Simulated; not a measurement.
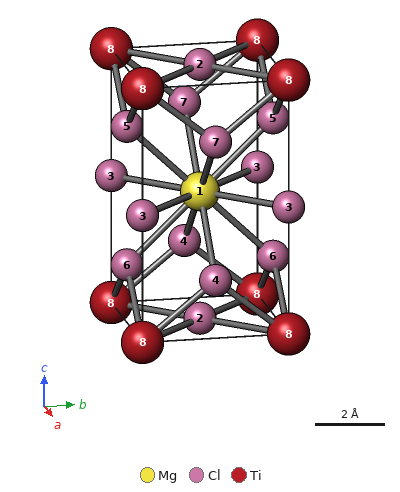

The input geometry (ball-and-stick view of the cell of the calculation, seen slightly off an axis; atoms are numbered from 1 in the order of the input).

## Run report: MgTiCl6, single-point calculation (part 1 of 2)

System: MgTiCl6 (8 atoms in the cell).
Method: DFT, r2SCAN+rVV10, plane waves, PAW, no spin polarisation.

The structure was built on a prototype by a generator; it need not be a known phase. The geometry comes from this level: r2scan-rvv10. Figures and captions count atoms from 1; the log counts them from 0 in places.

### The input
```yaml
crystal:
  lattice:
    - [4.3839619734, 0.0, 0.0]
    - [0.0, 4.3839619734, 0.0]
    - [0.0, 0.0, 7.7451989427]
  atoms:
    - { symbol: Mg, position: [0.5, 0.5, 0.5] }
    - { symbol: Cl, position: [0.5, 0.5, 0.0] }
    - { symbol: Cl, position: [0.0, 0.0, 0.5] }
    - { symbol: Cl, position: [0.0, 0.5, 0.2274061547] }
    - { symbol: Cl, position: [0.5, 0.0, 0.7725938453] }
    - { symbol: Cl, position: [0.5, 0.0, 0.2274061547] }
    - { symbol: Cl, position: [0.0, 0.5, 0.7725938453] }
    - { symbol: Ti, position: [0.0, 0.0, 0.0] }
kpoints:
  mp_grid: { grid: [6, 6, 4] }
  band_path:
    path:
      - [0.0, 0.0, 0.0]
      - [0.0, 0.5, 0.0]
      - [0.5, 0.5, 0.0]
      - [0.0, 0.0, 0.5]
      - [0.0, 0.5, 0.5]
      - [0.5, 0.5, 0.5]
    npoints: 1
hamiltonian:
  xc: r2scan
  dispersion: rvv10
scf:
  occupations: { method: fermi_dirac, width: 0.03 }
  n_extra_bands: 6
output:
  forces: true
  stress: true
  eigenvalues: true
  write_density: true
  write_potential: true
  elf: true
  volumetric_format: npy
```

Run as:
```bash
dft run input.yaml --threads 4 --pin off --max-ram 4608MiB --backend cpu --events-out ev --progress --plain --runs-dir out
```

### The program's output
```
scf.n_extra_bands = 6 over 32 filled bands (N_el = 64.0): the run solves 38 bands
Engine: dft, x86_64-unknown-linux-gnu
Pseudopotentials: kind: paw
Pseudopotential: Mg, paw, valence charge 10, recommended cutoff 500 eV (meta_gga), Mg.paw
Pseudopotential: Cl, paw, valence charge 7, recommended cutoff 500 eV (meta_gga), Cl.paw
Pseudopotential: Ti, paw, valence charge 12, recommended cutoff 500 eV (meta_gga), Ti.paw
Functional definition: r2SCAN+rVV10
  parameter k0 = 0.174
  parameter k1 = 0.065
  parameter a1 = 4.9479
  exchange = r2scan_x(k0 = k0, k1 = k1, a1 = a1)
  correlation = r2scan_c + rvv10(11.95, 0.0093)
Crystal: 8 atoms, lattice volume = 148.856 Å³
Basis set: ecut = 500 eV, 3757 PW (Γ), exchange–correlation on 144×144×256 points (64 copies of the dense FFT grid, shifted against one another)
Bands: 38, of which v1, the nominal top of the filled ones, is band 32 counted from 1 (31 counted from 0)
Symmetry: 16 space group operations
Space group: P4/mmm (ITA 123), of the structure as read, at distance tolerance 5.3e-5 Å
k-points: 30 of 144
Non-local potential: Mg, projectors of the file, l = 0: 3, l = 1: 2, l = 2: 1
Non-local potential: Cl, projectors of the file, l = 0: 2, l = 1: 2, l = 2: 2
Non-local potential: Ti, projectors of the file, l = 0: 3, l = 1: 2, l = 2: 3, l = 3: 1
PAW form: soft (Blöchl's): semilocal exchange-correlation on the pseudo side does not see the compensation charge
rVV10 density: all electrons in the spheres
PAW frozen core: Mg, regenerated for the run's functional (the file was generated under x = pbe(κ = 0.804, μ = 0.2195149727645171), c = pbe(β = 0.06672455060314922))
PAW frozen core: Cl, regenerated for the run's functional (the file was generated under x = pbe(κ = 0.804, μ = 0.2195149727645171), c = pbe(β = 0.06672455060314922))
PAW frozen core: Ti, regenerated for the run's functional (the file was generated under x = pbe(κ = 0.804, μ = 0.2195149727645171), c = pbe(β = 0.06672455060314922))
PAW one-centre angular grid: Mg, 302 points (default); XC on 224 Gauss nodes
PAW one-centre angular grid: Cl, 302 points (default); XC on 160 Gauss nodes
PAW one-centre angular grid: Ti, 590 points (default); XC on 160 Gauss nodes
Initial density: superposition of atomic densities (neutral atoms: chi_scale 0, normalization atom), corrected by the library's trained network
Initial wavefunctions: pseudopotential atomic-orbital guess
Functional: x = r2scan, c = r2scan + rvv10(b = 11.95, C = 0.0093); τ floored in thin density (d = 2e-4 eV/Å³)
SCF iter   1: F=—  HF=-10934.057057 eV  |F-HF|=—  |Δ(HF+E_count)|=         —  Δρ=3.62e-2  dr2=4.00e0  dr2_τ=1.65e-1  ethr=1.77e-3  ⟨swp⟩=6.5  Hψ=4377  notcnv=0
preconditioner: auto → Resta (q_TF=auto, 2.370 Å⁻¹)  ε∞=8.2  [insulator: Δε(μ)=0.617 eV  Ē_g=7.843 eV  σ=0.030 eV  W_gap=1.00  n_scr=36 (ndim 8)  ℏωp=21.1 eV  f_vac=0.000  D(μ)=0.00/eV (n_scr^D=0)  ε∞_Penn≈8.2]
SCF iter   2: F=—  HF=-10935.727386 eV  |F-HF|=—  |Δ(HF+E_count)|=    1.67e0  Δρ=1.59e-1  dr2=7.45e1  dr2_τ=2.51e0  ethr=1.77e-3  ⟨swp⟩=3.1  Hψ=2607  notcnv=0  defer=21  recentre
preconditioner: auto → Kerker (q_TF=auto, 2.370 Å⁻¹)  [metal: Δε(μ)=0.025 eV  Ē_g=6.696 eV  σ=0.030 eV  W_gap=0.20  n_scr=36 (ndim 8)  ℏωp=21.1 eV  f_vac=0.000  D(μ)=8.91/eV (n_scr^D=84)]
SCF iter   3: F=—  HF=-10933.935450 eV  |F-HF|=—  |Δ(HF+E_count)|=    1.79e0  Δρ=2.60e-2  dr2=2.06e0  dr2_τ=3.56e-2  ethr=1.77e-3  ⟨swp⟩=3.0  Hψ=2328  notcnv=0  defer=21
SCF iter   4: F=—  HF=-10933.812788 eV  |F-HF|=—  |Δ(HF+E_count)|=   1.23e-1  Δρ=1.47e-2  dr2=6.12e-1  dr2_τ=1.21e-2  ethr=1.77e-3  ⟨swp⟩=2.0  Hψ=1528  notcnv=0  defer=18
SCF iter   5: F=—  HF=-10933.778521 eV  |F-HF|=—  |Δ(HF+E_count)|=   3.43e-2  Δρ=6.39e-3  dr2=4.78e-2  dr2_τ=2.14e-3  ethr=9.57e-4  ⟨swp⟩=2.0  Hψ=1266  notcnv=0  defer=18
SCF iter   6: F=—  HF=-10933.835969 eV  |F-HF|=—  |Δ(HF+E_count)|=   5.74e-2  Δρ=1.58e-2  dr2=7.85e-1  dr2_τ=2.07e-2  ethr=7.47e-5  ⟨swp⟩=3.0  Hψ=2335  notcnv=0  defer=18
SCF iter   7: F=—  HF=-10933.786047 eV  |F-HF|=—  |Δ(HF+E_count)|=   4.99e-2  Δρ=5.22e-3  dr2=8.52e-2  dr2_τ=1.04e-3  ethr=7.47e-5  ⟨swp⟩=2.1  Hψ=1397  notcnv=0  defer=18
SCF iter   8: F=—  HF=-10933.781648 eV  |F-HF|=—  |Δ(HF+E_count)|=   4.40e-3  Δρ=1.44e-3  dr2=6.52e-3  dr2_τ=2.20e-4  ethr=7.47e-5  ⟨swp⟩=2.0  Hψ=1262  notcnv=0  defer=18
SCF iter   9: F=—  HF=-10933.781620 eV  |F-HF|=—  |Δ(HF+E_count)|=   2.85e-5  Δρ=1.31e-3  dr2=5.25e-3  dr2_τ=9.70e-5  ethr=1.02e-5  ⟨swp⟩=1.0  Hψ=1138  notcnv=0  defer=18
SCF iter  10: F=—  HF=-10933.781379 eV  |F-HF|=—  |Δ(HF+E_count)|=   2.41e-4  Δρ=4.07e-4  dr2=5.12e-4  dr2_τ=7.70e-6  ethr=8.20e-6  ⟨swp⟩=1.0  Hψ=1122  notcnv=0  defer=18
SCF iter  11: F=—  HF=-10933.781358 eV  |F-HF|=—  |Δ(HF+E_count)|=   2.07e-5  Δρ=1.44e-4  dr2=6.89e-5  dr2_τ=1.32e-6  ethr=7.99e-7  ⟨swp⟩=1.0  Hψ=1122  notcnv=0  defer=18
SCF iter  12: F=—  HF=-10933.781443 eV  |F-HF|=—  |Δ(HF+E_count)|=   8.44e-5  Δρ=1.14e-5  dr2=4.49e-7  dr2_τ=7.72e-9  ethr=1.08e-7  ⟨swp⟩=2.0  Hψ=1222  notcnv=0  defer=18
SCF iter  13: F=-10933.781443 eV  HF=-10933.781443 eV  |F-HF|=7.48e-8  |Δ(HF+E_count)|=   3.43e-8  Δρ=5.99e-6  dr2=9.42e-8  dr2_τ=3.17e-9  ethr=1.56e-10  ⟨swp⟩=9.3  Hψ=7917  notcnv=0
SCF 1 converged in 13 iterations: F = -10933.781443 eV  dr2 = 9.42e-8
  greatest PAW one-centre occupation: 1.000 electrons in one spin orbital (limit 2), on the Mg atom at site 0 (counted from 0), in its partial waves of l = 0
```

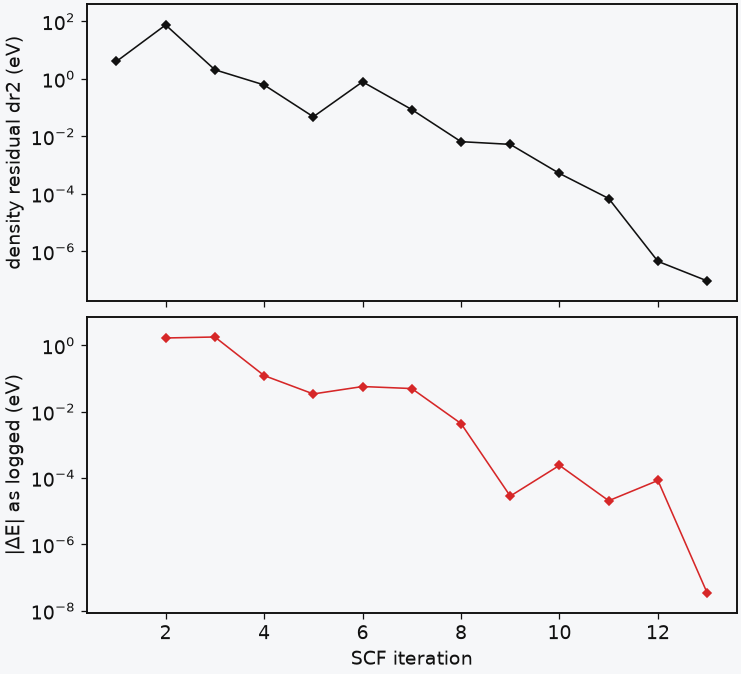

Convergence of the self-consistent field: density residual dr2 and size of the energy change against the SCF iteration. The residual falls unevenly and jumps up by a factor of two or more 2 times on the way down.

```
NSCF: frozen V_eff on 6 k-points
SCF converged after 13 iterations
Free energy (F): -10933.781443 eV
Harris-Foulkes:  -10933.781443 eV  (|F-HF|=7.48e-8)
Internal energy: -10933.778402 eV  (E = F + TS)
E sigma→0 (E₀):  -10933.779922 eV
Entropy (-TS):   -0.003041 eV (-0.380 meV/atom)
Fermi energy:    6.571678 eV
--- Per-component energies (eV) ---
  E_band       = -633.837623
  E_kinetic    = 1309.260825
  E_local      = -3610.235435  (includes V_loc(G=0)·N_el)
  E_nonlocal   = 273.036533
  E_hartree    = 1255.751848
  E_xc         = -739.347501
  E_vxc        = -976.325737  (∫ρ·V_xc dr)
  E_paw        = -5350.331959  (= ΣΔE_a)
  E_vpaw       = -193.427539  (= ΣTr[D̂ρ^β])
  E_aug_tail   = 0.000207  (compensation charges beyond the density's cutoff)
  E_vtau       = 52.342197  (kinetic-family band-sum trace: ∫τ·v_τ [+ j·A + Jᵃ·Aᵃ] dr)
  E_ewald      = -4070.814815
  E_core_change = -1.098106  (= ΣΔE_core)
  E_smearing   = -0.003041  (= −TS)
  E_closure    = 0.000000  (closes the sum)
  Σ components = -10933.781443   (vs F -10933.781443, Δ=0.00e0)
--- Forces (eV/Å), atoms counted from 1 ---
  atom   1  Mg     0.00000000    -0.00000000     0.00000000
  atom   2  Cl     0.00000000     0.00000000     0.00000000
  atom   3  Cl    -0.00000000     0.00000000     0.00000000
  atom   4  Cl     0.00000000     0.00000000     0.00098206
  atom   5  Cl     0.00000000     0.00000000    -0.00098206
  atom   6  Cl     0.00000000     0.00000000     0.00098206
  atom   7  Cl     0.00000000     0.00000000    -0.00098206
  atom   8  Ti    -0.00000000     0.00000000     0.00000000
  max |Σ_I F_I| component: 9.17e-29 eV/Å
--- Stress (GPa, compression-positive) ---
        0.011567       0.000000       0.000000
        0.000000       0.011567       0.000000
        0.000000       0.000000       0.020923
  P = ⅓ Tr σ = 0.0147 GPa (0.147 kbar)
--- Band table (eV; the first three rows and the last of 30) ---
  k-point 0: bands = ["-73.3357", "-54.6962", "-38.4253", "-38.4253", "-38.4136", "-29.7984", "-29.7524", "-29.7524", "-10.4210", "-9.4045", "-8.2291", "-8.1623", "-7.9537", "-7.1188", "1.2029", "1.2029", "2.0739", "2.0739", "2.1335", "2.1443", "2.7412", "3.5655", "3.5655", "4.5341", "4.9275", "5.0300", "5.0300", "5.2179", "5.2179", "5.8102", "6.0553", "6.0553", "6.5781", "6.6303", "7.5628", "7.6911", "7.6911", "9.2157"]
  k-point 1: bands = ["-73.3357", "-54.6962", "-38.4253", "-38.4253", "-38.4136", "-29.7984", "-29.7524", "-29.7524", "-10.3708", "-9.5564", "-8.1503", "-8.0040", "-7.9668", "-7.2463", "1.2626", "1.2626", "1.9166", "1.9166", "2.0174", "2.3091", "2.8477", "3.8414", "3.8414", "4.3448", "4.9431", "4.9613", "4.9613", "5.0431", "5.0431", "5.5424", "6.0407", "6.0407", "6.6305", "6.6519", "7.6349", "7.8011", "7.8011", "9.5592"]
  k-point 2: bands = ["-73.3357", "-54.6962", "-38.4253", "-38.4253", "-38.4136", "-29.7985", "-29.7524", "-29.7524", "-10.3056", "-9.7024", "-8.1364", "-7.9820", "-7.6277", "-7.5457", "1.3521", "1.3521", "1.7475", "1.7475", "1.9786", "2.3985", "2.9826", "4.1331", "4.3275", "4.3275", "4.5248", "4.5248", "5.0033", "5.0033", "5.0513", "5.2078", "6.0415", "6.0415", "6.6307", "6.7204", "7.7008", "7.9005", "7.9005", "9.8985"]
  k-point 29: bands = ["-73.3357", "-54.6960", "-38.4255", "-38.4255", "-38.4136", "-29.7971", "-29.7562", "-29.7562", "-8.8331", "-8.8331", "-8.7064", "-8.7064", "-8.5171", "-7.9068", "0.5131", "0.5627", "1.5266", "1.5266", "1.7519", "2.0937", "2.0937", "2.2989", "4.8412", "5.2704", "5.3182", "5.3182", "5.6256", "5.8101", "5.8573", "5.9299", "5.9565", "5.9565", "6.8886", "6.9310", "7.5448", "7.5448", "7.6832", "9.7899"]
```

Timing: the r2SCAN+rVV10 single point behind this (8 atoms in its input) took 38 s of wall time on 4 threads of Intel Xeon at 2.5 GHz (Skylake/Cascade Lake), with a peak memory of 0.95 GiB. The host was shared, so the time is rough. The program was a development build.
